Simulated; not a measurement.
# Run report: GeCl2 (charge +1), single-point calculation

The run: single-point calculation of GeCl2, charge +1, multiplicity 2. Method and program: SVWN5/def2-TZVPP, UKS.

The geometry was optimised with wB97X-V/def2-SVP.

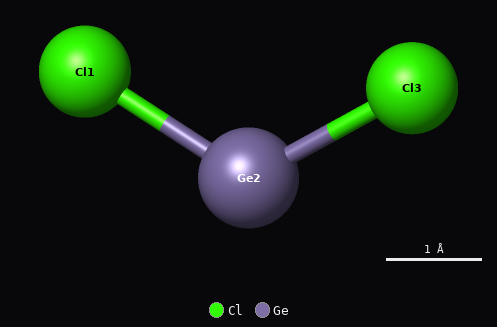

Figure 1. The input geometry (ball-and-stick view, seen at a tilt; atoms are numbered from 1 in the order of the input). Sticks mark near contacts.

Input file:
```yaml
crystal:
  periodic: [false, false, false]
  atoms:
    - symbol: Cl
      position_ang: [-0.140256, -1.800643, 0.317615]
    - symbol: Ge
      position_ang: [-0.314253, 0.050095, -0.620742]
    - symbol: Cl
      position_ang: [0.454509, 1.750538, 0.303117]
basis:
  gaussian:
    orbitals: def2-TZVPP
hamiltonian:
  xc: {name: SVWN5}
total_charge: 1
magnetization:
  spin_polarized: true
  initial_magnetization: 1
```

Run as:
```bash
dft run job.yaml --threads 1 --pin off --max-ram 3480MiB --events-out events.jsonl --progress --plain --runs-dir runs
```

The program's output:
```
Functional definition: SVWN5
  name "SVWN5"
  exchange = slater_x
  correlation = vwn5_c
946 factors; their error is unknown
mean field evaluation 1: about -81385.7661 eV, gradient 3.5e1 eV
mean field evaluation 2: about -81359.4294 eV, gradient 8.1e1 eV
mean field evaluation 4: about -81390.6225 eV, gradient 5.5e0 eV
mean field evaluation 8: about -81390.7257 eV, gradient 1.1e-1 eV
mean field evaluation 16: about -81390.7258 eV, gradient 4.1e-5 eV
mean field evaluation 32: about -81388.9077 eV, gradient 1.6e0 eV
mean field -81390.72578719 eV, -2991.0540040637 hartree, gradient 4.1e-5 eV, S^2 0.751396; 6 other end points of the search recorded, 0 dependent functions left out
reference -81390.72581477 eV, -2991.0540050773 hartree; 33, 32 occupied and 99, 100 virtual orbitals, 946 factors
Total energy: -81390.72581477 eV, -2991.0540050773 hartree
```

Key numbers:

- outcome: converged
- total energy: −2991.054005 hartree
- basis functions: 132
- ⟨S²⟩: 0.751
- SCF solution under orbital rotations: stable
- hardware: 1 thread of Intel Xeon (Granite Rapids), 64 GiB of memory available, shared host
- wall time: 3.6 s
- peak memory: 0.25 GiB
